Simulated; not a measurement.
# Cl on Al(111): the work function

The potential energy of an electron, averaged over planes parallel to the surface, for a clean slab of Al(111) and one with Cl on its upper face (PBE). Zero is each slab's Fermi level.

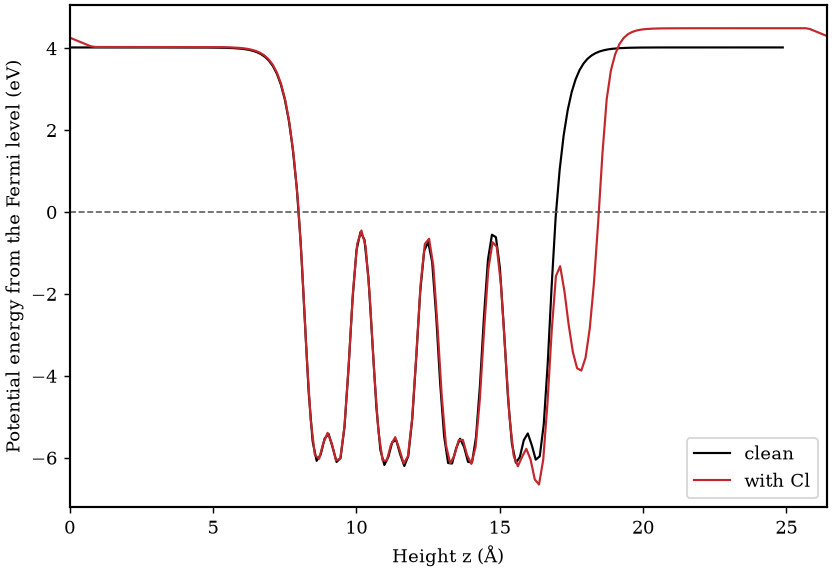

There is one Cl atom to 14.2 Å² of surface. Cl raises the work function of the covered face from 4.02 to 4.49 eV; the bare lower face of the same slab stays at 4.03 eV. A rise means that the layer carries a dipole with its negative end outwards, of 0.04 e Å for each adsorbate. The slopes at the cell's edges are the counter-step of the dipole correction.

Values given without a source come from calculations.

Wall times of the underlying runs (PBE, cutoff 420 eV), all on 2 threads of Arm Neoverse V1, shared host:

| run | formula | atoms | k-mesh | wall time |
| --- | --- | --- | --- | --- |
| relaxation of atoms | Al | 4 | 12×12×1 | 5.3 s |
| relaxation of atoms and DOS | Al8Cl | 18 | 6×6×1 | 1.9 min |
